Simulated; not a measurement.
CH5ClSi: molecular dynamics (part 1 of 3)

System: CH5ClSi.
Method: RKS PBE-D4/def2-SVP.

It belongs to a series of runs on one base structure; here: dynamics from the highest image of the converged band. Figures and captions count atoms from 1; the log counts them from 0 in places.

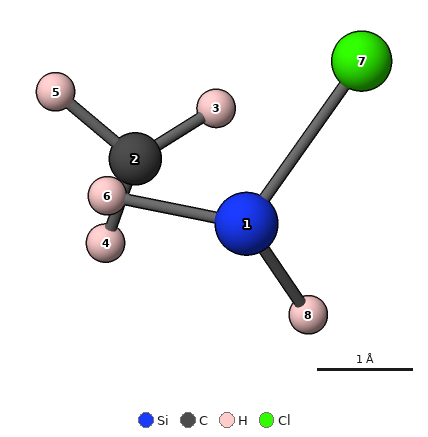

The starting structure (ball-and-stick view, seen at a tilt; atoms are numbered from 1 in the order of the input). Bond lengths as drawn: Cl–Si 2.10 Å, C–H 1.11 Å and H–Si 1.50 to 1.52 Å.

The input:
```yaml
crystal:
  periodic: [false, false, false]
  atoms:
    - { symbol: Si, position_ang: [0.331097, 0.023132, -0.490991] }
    - { symbol: C, position_ang: [0.997009, 0.007517, 1.67841] }
    - { symbol: H, position_ang: [-0.011015, 0.20368, 2.089364] }
    - { symbol: H, position_ang: [1.367896, -1.001915, 1.932451] }
    - { symbol: H, position_ang: [1.695195, 0.794291, 2.022276] }
    - { symbol: H, position_ang: [1.633858, 0.3249, 0.233654] }
    - { symbol: Cl, position_ang: [-1.1447, 1.503737, -0.264526] }
    - { symbol: H, position_ang: [-0.282238, -1.308642, -0.161637] }
basis:
  gaussian: { orbitals: def2-SVP }
hamiltonian:
  xc: pbe
  dispersion: d4
md:
  timestep: 0.5
  n_steps: 200
  ensemble: nve
  temperature: 300.0
  initial_velocities: maxwell_boltzmann
  seed: 4183
```

Hardware: 1 thread of Intel Xeon @ 2.50GHz (Skylake/Cascade Lake), 16 GiB of memory available, shared host.

Run as:
```bash
dft run input.yaml --threads 1 --pin off --max-ram 2048MiB --backend cpu --events-out ev --progress --plain --runs-dir out
```

Output:
```
Engine: dft, x86_64-unknown-linux-gnu
Functional definition: PBE
  parameter kappa = 0.804
  parameter beta = 0.06672455060314922
  exchange = pbe_x(kappa = kappa, mu = beta*pi^2/3)
  correlation = pbe_c(beta = beta)
839 factors; their error is unknown
mean field evaluation 1: about -21489.8383 eV, gradient 5.7e1 eV
mean field evaluation 2: about -21462.7250 eV, gradient 9.6e1 eV
mean field evaluation 4: about -21498.7007 eV, gradient 1.1e1 eV
mean field evaluation 8: about -21499.1659 eV, gradient 1.4e-1 eV
mean field evaluation 16: about -21499.1660 eV, gradient 3.0e-5 eV
mean field -21499.16596108 eV, -790.0797764116 hartree, gradient 3.0e-5 eV, S^2 0.000000; 0 other end points of the search recorded, 0 dependent functions left out
the calculation of the forces begins
reference -21499.16599178 eV, -790.0797775398 hartree; 21, 21 occupied and 54, 54 virtual orbitals, 839 factors
md step     0: t =     0.00 fs  T =   300.0 K  F+E_penalty+E_count = -21499.32108218 eV  E_kin = 0.232668 eV  conserved = -21499.08841418 eV  (27 SCF iters)
these checks for a lower state are left out or cut short: starts, cluster_reference, orbital_swaps, neighbouring_geometries, increment
839 factors; their error is unknown
mean field -21499.15892800 eV, -790.0795179508 hartree, gradient 2.7e-5 eV, S^2 0.000000; 0 other end points of the search recorded, 0 dependent functions left out
the calculation of the forces begins
reference -21499.15895865 eV, -790.0795190771 hartree; 21, 21 occupied and 54, 54 virtual orbitals, 839 factors
md step     1: t =     0.50 fs  T =   290.8 K  F+E_penalty+E_count = -21499.31381081 eV  E_kin = 0.225540 eV  conserved = -21499.08827127 eV  (28 SCF iters)
[... from here on the SCF iterations and repeated set-up lines of each step are left out, up to the last step ...]
md step     2: t =     1.00 fs  T =   265.5 K  F+E_penalty+E_count = -21499.29385393 eV  E_kin = 0.205905 eV  conserved = -21499.08794911 eV  (28 SCF iters)
md step     3: t =     1.50 fs  T =   230.3 K  F+E_penalty+E_count = -21499.26615810 eV  E_kin = 0.178615 eV  conserved = -21499.08754294 eV  (28 SCF iters)
md step     4: t =     2.00 fs  T =   193.2 K  F+E_penalty+E_count = -21499.23703008 eV  E_kin = 0.149869 eV  conserved = -21499.08716119 eV  (28 SCF iters)
md step     5: t =     2.50 fs  T =   161.9 K  F+E_penalty+E_count = -21499.21243244 eV  E_kin = 0.125536 eV  conserved = -21499.08689657 eV  (29 SCF iters)
md step     6: t =     3.00 fs  T =   141.5 K  F+E_penalty+E_count = -21499.19651956 eV  E_kin = 0.109717 eV  conserved = -21499.08680222 eV  (29 SCF iters)
md step     7: t =     3.50 fs  T =   134.0 K  F+E_penalty+E_count = -21499.19078699 eV  E_kin = 0.103905 eV  conserved = -21499.08688228 eV  (29 SCF iters)
md step     8: t =     4.00 fs  T =   137.8 K  F+E_penalty+E_count = -21499.19399461 eV  E_kin = 0.106898 eV  conserved = -21499.08709652 eV  (29 SCF iters)
md step     9: t =     4.50 fs  T =   148.8 K  F+E_penalty+E_count = -21499.20278963 eV  E_kin = 0.115413 eV  conserved = -21499.08737642 eV  (29 SCF iters)
md step    10: t =     5.00 fs  T =   161.4 K  F+E_penalty+E_count = -21499.21279020 eV  E_kin = 0.125148 eV  conserved = -21499.08764250 eV  (29 SCF iters)
md step    11: t =     5.50 fs  T =   170.2 K  F+E_penalty+E_count = -21499.21984896 eV  E_kin = 0.132029 eV  conserved = -21499.08782045 eV  (29 SCF iters)
md step    12: t =     6.00 fs  T =   172.0 K  F+E_penalty+E_count = -21499.22122944 eV  E_kin = 0.133373 eV  conserved = -21499.08785684 eV  (29 SCF iters)
md step    13: t =     6.50 fs  T =   165.9 K  F+E_penalty+E_count = -21499.21643097 eV  E_kin = 0.128694 eV  conserved = -21499.08773685 eV  (29 SCF iters)
md step    14: t =     7.00 fs  T =   154.6 K  F+E_penalty+E_count = -21499.20738804 eV  E_kin = 0.119890 eV  conserved = -21499.08749851 eV  (29 SCF iters)
md step    15: t =     7.50 fs  T =   142.6 K  F+E_penalty+E_count = -21499.19784942 eV  E_kin = 0.110619 eV  conserved = -21499.08723002 eV  (28 SCF iters)
md step    16: t =     8.00 fs  T =   135.3 K  F+E_penalty+E_count = -21499.19200515 eV  E_kin = 0.104968 eV  conserved = -21499.08703764 eV  (28 SCF iters)
md step    17: t =     8.50 fs  T =   136.5 K  F+E_penalty+E_count = -21499.19283954 eV  E_kin = 0.105839 eV  conserved = -21499.08700019 eV  (30 SCF iters)
md step    18: t =     9.00 fs  T =   146.8 K  F+E_penalty+E_count = -21499.20094393 eV  E_kin = 0.113820 eV  conserved = -21499.08712380 eV  (27 SCF iters)
md step    19: t =     9.50 fs  T =   163.9 K  F+E_penalty+E_count = -21499.21442369 eV  E_kin = 0.127084 eV  conserved = -21499.08734009 eV  (29 SCF iters)
md step    20: t =    10.00 fs  T =   183.6 K  F+E_penalty+E_count = -21499.22995898 eV  E_kin = 0.142421 eV  conserved = -21499.08753788 eV  (29 SCF iters)
md step    21: t =    10.50 fs  T =   202.3 K  F+E_penalty+E_count = -21499.24449678 eV  E_kin = 0.156877 eV  conserved = -21499.08761933 eV  (29 SCF iters)
md step    22: t =    11.00 fs  T =   218.2 K  F+E_penalty+E_count = -21499.25675825 eV  E_kin = 0.169218 eV  conserved = -21499.08754041 eV  (29 SCF iters)
md step    23: t =    11.50 fs  T =   232.9 K  F+E_penalty+E_count = -21499.26793784 eV  E_kin = 0.180615 eV  conserved = -21499.08732296 eV  (29 SCF iters)
md step    24: t =    12.00 fs  T =   250.6 K  F+E_penalty+E_count = -21499.28139168 eV  E_kin = 0.194352 eV  conserved = -21499.08704017 eV  (28 SCF iters)
md step    25: t =    12.50 fs  T =   276.9 K  F+E_penalty+E_count = -21499.30152134 eV  E_kin = 0.214734 eV  conserved = -21499.08678690 eV  (28 SCF iters)
md step    26: t =    13.00 fs  T =   316.8 K  F+E_penalty+E_count = -21499.33231393 eV  E_kin = 0.245669 eV  conserved = -21499.08664465 eV  (28 SCF iters)
md step    27: t =    13.50 fs  T =   373.2 K  F+E_penalty+E_count = -21499.37608056 eV  E_kin = 0.289426 eV  conserved = -21499.08665423 eV  (29 SCF iters)
md step    28: t =    14.00 fs  T =   446.2 K  F+E_penalty+E_count = -21499.43282196 eV  E_kin = 0.346017 eV  conserved = -21499.08680530 eV  (29 SCF iters, 3 dispersion substeps)
md step    29: t =    14.50 fs  T =   533.0 K  F+E_penalty+E_count = -21499.50038698 eV  E_kin = 0.413342 eV  conserved = -21499.08704515 eV  (30 SCF iters, 3 dispersion substeps)
md step    30: t =    15.00 fs  T =   629.2 K  F+E_penalty+E_count = -21499.57527734 eV  E_kin = 0.487976 eV  conserved = -21499.08730164 eV  (29 SCF iters, 3 dispersion substeps)
md step    31: t =    15.50 fs  T =   730.1 K  F+E_penalty+E_count = -21499.65377341 eV  E_kin = 0.566267 eV  conserved = -21499.08750634 eV  (30 SCF iters, 3 dispersion substeps)
md step    32: t =    16.00 fs  T =   832.2 K  F+E_penalty+E_count = -21499.73304273 eV  E_kin = 0.645439 eV  conserved = -21499.08760387 eV  (29 SCF iters, 3 dispersion substeps)
md step    33: t =    16.50 fs  T =   934.1 K  F+E_penalty+E_count = -21499.81202520 eV  E_kin = 0.724463 eV  conserved = -21499.08756188 eV  (29 SCF iters, 3 dispersion substeps)
md step    34: t =    17.00 fs  T =  1037.4 K  F+E_penalty+E_count = -21499.89194929 eV  E_kin = 0.804572 eV  conserved = -21499.08737731 eV  (30 SCF iters, 3 dispersion substeps)
md step    35: t =    17.50 fs  T =  1146.6 K  F+E_penalty+E_count = -21499.97634724 eV  E_kin = 0.889257 eV  conserved = -21499.08709060 eV  (29 SCF iters, 3 dispersion substeps)
md step    36: t =    18.00 fs  T =  1268.3 K  F+E_penalty+E_count = -21500.07039602 eV  E_kin = 0.983607 eV  conserved = -21499.08678946 eV  (28 SCF iters, 3 dispersion substeps)
md step    37: t =    18.50 fs  T =  1409.2 K  F+E_penalty+E_count = -21500.17952722 eV  E_kin = 1.092929 eV  conserved = -21499.08659786 eV  (27 SCF iters, 3 dispersion substeps)
md step    38: t =    19.00 fs  T =  1574.2 K  F+E_penalty+E_count = -21500.30751639 eV  E_kin = 1.220880 eV  conserved = -21499.08663673 eV  (28 SCF iters, 3 dispersion substeps)
md step    39: t =    19.50 fs  T =  1763.5 K  F+E_penalty+E_count = -21500.45464173 eV  E_kin = 1.367669 eV  conserved = -21499.08697290 eV  (28 SCF iters, 3 dispersion substeps)
md step    40: t =    20.00 fs  T =  1971.6 K  F+E_penalty+E_count = -21500.61669416 eV  E_kin = 1.529117 eV  conserved = -21499.08757685 eV  (28 SCF iters, 3 dispersion substeps)
md step    41: t =    20.50 fs  T =  2188.2 K  F+E_penalty+E_count = -21500.78543461 eV  E_kin = 1.697110 eV  conserved = -21499.08832435 eV  (26 SCF iters, 3 dispersion substeps)
md step    42: t =    21.00 fs  T =  2400.1 K  F+E_penalty+E_count = -21500.95045433 eV  E_kin = 1.861408 eV  conserved = -21499.08904683 eV  (26 SCF iters, 3 dispersion substeps)
md step    43: t =    21.50 fs  T =  2594.4 K  F+E_penalty+E_count = -21501.10171007 eV  E_kin = 2.012114 eV  conserved = -21499.08959610 eV  (27 SCF iters, 3 dispersion substeps)
md step    44: t =    22.00 fs  T =  2761.7 K  F+E_penalty+E_count = -21501.23175499 eV  E_kin = 2.141861 eV  conserved = -21499.08989424 eV  (27 SCF iters, 3 dispersion substeps)
md step    45: t =    22.50 fs  T =  2897.2 K  F+E_penalty+E_count = -21501.33690549 eV  E_kin = 2.246954 eV  conserved = -21499.08995188 eV  (26 SCF iters, 3 dispersion substeps)
md step    46: t =    23.00 fs  T =  3000.7 K  F+E_penalty+E_count = -21501.41707668 eV  E_kin = 2.327230 eV  conserved = -21499.08984716 eV  (27 SCF iters, 3 dispersion substeps)
md step    47: t =    23.50 fs  T =  3075.0 K  F+E_penalty+E_count = -21501.47456637 eV  E_kin = 2.384878 eV  conserved = -21499.08968848 eV  (27 SCF iters, 3 dispersion substeps)
md step    48: t =    24.00 fs  T =  3124.0 K  F+E_penalty+E_count = -21501.51241508 eV  E_kin = 2.422854 eV  conserved = -21499.08956108 eV  (27 SCF iters, 3 dispersion substeps)
md step    49: t =    24.50 fs  T =  3150.7 K  F+E_penalty+E_count = -21501.53308151 eV  E_kin = 2.443577 eV  conserved = -21499.08950427 eV  (27 SCF iters, 3 dispersion substeps)
md step    50: t =    25.00 fs  T =  3156.8 K  F+E_penalty+E_count = -21501.53783125 eV  E_kin = 2.448319 eV  conserved = -21499.08951262 eV  (27 SCF iters, 3 dispersion substeps)
md step    51: t =    25.50 fs  T =  3142.6 K  F+E_penalty+E_count = -21501.52683151 eV  E_kin = 2.437278 eV  conserved = -21499.08955324 eV  (27 SCF iters, 3 dispersion substeps)
md step    52: t =    26.00 fs  T =  3107.5 K  F+E_penalty+E_count = -21501.49966171 eV  E_kin = 2.410070 eV  conserved = -21499.08959127 eV  (27 SCF iters, 3 dispersion substeps)
md step    53: t =    26.50 fs  T =  3051.1 K  F+E_penalty+E_count = -21501.45588066 eV  E_kin = 2.366282 eV  conserved = -21499.08959911 eV  (27 SCF iters, 3 dispersion substeps)
md step    54: t =    27.00 fs  T =  2973.2 K  F+E_penalty+E_count = -21501.39547918 eV  E_kin = 2.305922 eV  conserved = -21499.08955747 eV  (27 SCF iters, 3 dispersion substeps)
md step    55: t =    27.50 fs  T =  2875.0 K  F+E_penalty+E_count = -21501.31921659 eV  E_kin = 2.229766 eV  conserved = -21499.08945050 eV  (27 SCF iters, 3 dispersion substeps)
md step    56: t =    28.00 fs  T =  2758.8 K  F+E_penalty+E_count = -21501.22887697 eV  E_kin = 2.139605 eV  conserved = -21499.08927149 eV  (27 SCF iters, 3 dispersion substeps)
md step    57: t =    28.50 fs  T =  2628.2 K  F+E_penalty+E_count = -21501.12736269 eV  E_kin = 2.038330 eV  conserved = -21499.08903317 eV  (26 SCF iters, 3 dispersion substeps)
md step    58: t =    29.00 fs  T =  2488.1 K  F+E_penalty+E_count = -21501.01846642 eV  E_kin = 1.929689 eV  conserved = -21499.08877785 eV  (27 SCF iters, 3 dispersion substeps)
md step    59: t =    29.50 fs  T =  2343.6 K  F+E_penalty+E_count = -21500.90618686 eV  E_kin = 1.817612 eV  conserved = -21499.08857471 eV  (27 SCF iters, 3 dispersion substeps)
md step    60: t =    30.00 fs  T =  2198.6 K  F+E_penalty+E_count = -21500.79366682 eV  E_kin = 1.705174 eV  conserved = -21499.08849270 eV  (27 SCF iters, 3 dispersion substeps)
md step    61: t =    30.50 fs  T =  2054.8 K  F+E_penalty+E_count = -21500.68216533 eV  E_kin = 1.593603 eV  conserved = -21499.08856262 eV  (27 SCF iters, 3 dispersion substeps)
md step    62: t =    31.00 fs  T =  1910.8 K  F+E_penalty+E_count = -21500.57064937 eV  E_kin = 1.481903 eV  conserved = -21499.08874673 eV  (27 SCF iters, 3 dispersion substeps)
md step    63: t =    31.50 fs  T =  1763.2 K  F+E_penalty+E_count = -21500.45644071 eV  E_kin = 1.367499 eV  conserved = -21499.08894148 eV  (27 SCF iters, 3 dispersion substeps)
md step    64: t =    32.00 fs  T =  1608.9 K  F+E_penalty+E_count = -21500.33685140 eV  E_kin = 1.247836 eV  conserved = -21499.08901539 eV  (27 SCF iters, 3 dispersion substeps)
md step    65: t =    32.50 fs  T =  1447.1 K  F+E_penalty+E_count = -21500.21119045 eV  E_kin = 1.122325 eV  conserved = -21499.08886519 eV  (27 SCF iters, 3 dispersion substeps)
md step    66: t =    33.00 fs  T =  1281.4 K  F+E_penalty+E_count = -21500.08227997 eV  E_kin = 0.993818 eV  conserved = -21499.08846164 eV  (27 SCF iters, 3 dispersion substeps)
md step    67: t =    33.50 fs  T =  1120.4 K  F+E_penalty+E_count = -21499.95682678 eV  E_kin = 0.868963 eV  conserved = -21499.08786416 eV  (26 SCF iters, 3 dispersion substeps)
md step    68: t =    34.00 fs  T =   976.4 K  F+E_penalty+E_count = -21499.84446765 eV  E_kin = 0.757267 eV  conserved = -21499.08720098 eV  (27 SCF iters, 3 dispersion substeps)
md step    69: t =    34.50 fs  T =   862.8 K  F+E_penalty+E_count = -21499.75580150 eV  E_kin = 0.669176 eV  conserved = -21499.08662531 eV  (27 SCF iters, 3 dispersion substeps)
md step    70: t =    35.00 fs  T =   791.4 K  F+E_penalty+E_count = -21499.70004968 eV  E_kin = 0.613780 eV  conserved = -21499.08626988 eV  (27 SCF iters, 3 dispersion substeps)
md step    71: t =    35.50 fs  T =   769.5 K  F+E_penalty+E_count = -21499.68302708 eV  E_kin = 0.596810 eV  conserved = -21499.08621726 eV  (27 SCF iters, 3 dispersion substeps)
md step    72: t =    36.00 fs  T =   798.7 K  F+E_penalty+E_count = -21499.70589339 eV  E_kin = 0.619407 eV  conserved = -21499.08648628 eV  (27 SCF iters, 3 dispersion substeps)
md step    73: t =    36.50 fs  T =   874.1 K  F+E_penalty+E_count = -21499.76491110 eV  E_kin = 0.677888 eV  conserved = -21499.08702262 eV  (27 SCF iters, 3 dispersion substeps)
md step    74: t =    37.00 fs  T =   985.9 K  F+E_penalty+E_count = -21499.85231974 eV  E_kin = 0.764618 eV  conserved = -21499.08770180 eV  (27 SCF iters, 3 dispersion substeps)
md step    75: t =    37.50 fs  T =  1121.7 K  F+E_penalty+E_count = -21499.95826305 eV  E_kin = 0.869914 eV  conserved = -21499.08834911 eV  (27 SCF iters, 3 dispersion substeps)
md step    76: t =    38.00 fs  T =  1269.5 K  F+E_penalty+E_count = -21500.07337984 eV  E_kin = 0.984582 eV  conserved = -21499.08879742 eV  (26 SCF iters, 3 dispersion substeps)
md step    77: t =    38.50 fs  T =  1421.2 K  F+E_penalty+E_count = -21500.19120725 eV  E_kin = 1.102248 eV  conserved = -21499.08895960 eV  (25 SCF iters, 3 dispersion substeps)
md step    78: t =    39.00 fs  T =  1573.7 K  F+E_penalty+E_count = -21500.30935554 eV  E_kin = 1.220475 eV  conserved = -21499.08888014 eV  (26 SCF iters, 3 dispersion substeps)
md step    79: t =    39.50 fs  T =  1727.9 K  F+E_penalty+E_count = -21500.42877611 eV  E_kin = 1.340056 eV  conserved = -21499.08872040 eV  (26 SCF iters, 3 dispersion substeps)
md step    80: t =    40.00 fs  T =  1886.0 K  F+E_penalty+E_count = -21500.55136552 eV  E_kin = 1.462682 eV  conserved = -21499.08868318 eV  (26 SCF iters, 3 dispersion substeps)
md step    81: t =    40.50 fs  T =  2047.7 K  F+E_penalty+E_count = -21500.67705730 eV  E_kin = 1.588153 eV  conserved = -21499.08890474 eV  (26 SCF iters, 3 dispersion substeps)
md step    82: t =    41.00 fs  T =  2208.1 K  F+E_penalty+E_count = -21500.80190832 eV  E_kin = 1.712522 eV  conserved = -21499.08938611 eV  (26 SCF iters, 3 dispersion substeps)
md step    83: t =    41.50 fs  T =  2357.2 K  F+E_penalty+E_count = -21500.91812107 eV  E_kin = 1.828118 eV  conserved = -21499.09000276 eV  (27 SCF iters, 3 dispersion substeps)
md step    84: t =    42.00 fs  T =  2482.5 K  F+E_penalty+E_count = -21501.01586454 eV  E_kin = 1.925293 eV  conserved = -21499.09057127 eV  (27 SCF iters, 3 dispersion substeps)
md step    85: t =    42.50 fs  T =  2572.4 K  F+E_penalty+E_count = -21501.08596236 eV  E_kin = 1.995038 eV  conserved = -21499.09092465 eV  (27 SCF iters, 3 dispersion substeps)
md step    86: t =    43.00 fs  T =  2619.3 K  F+E_penalty+E_count = -21501.12240937 eV  E_kin = 2.031448 eV  conserved = -21499.09096177 eV  (27 SCF iters, 3 dispersion substeps)
md step    87: t =    43.50 fs  T =  2621.8 K  F+E_penalty+E_count = -21501.12399424 eV  E_kin = 2.033327 eV  conserved = -21499.09066727 eV  (27 SCF iters, 3 dispersion substeps)
md step    88: t =    44.00 fs  T =  2584.6 K  F+E_penalty+E_count = -21501.09463528 eV  E_kin = 2.004521 eV  conserved = -21499.09011411 eV  (27 SCF iters, 3 dispersion substeps)
```

Time and hardware: the PBE-D4/def2-SVP dynamics run behind this (8 atoms in its input) took 6.6 min of wall time on one thread of Intel Xeon Platinum 8175M (Skylake/Cascade Lake). The machine was shared with other jobs. The program was a development build.
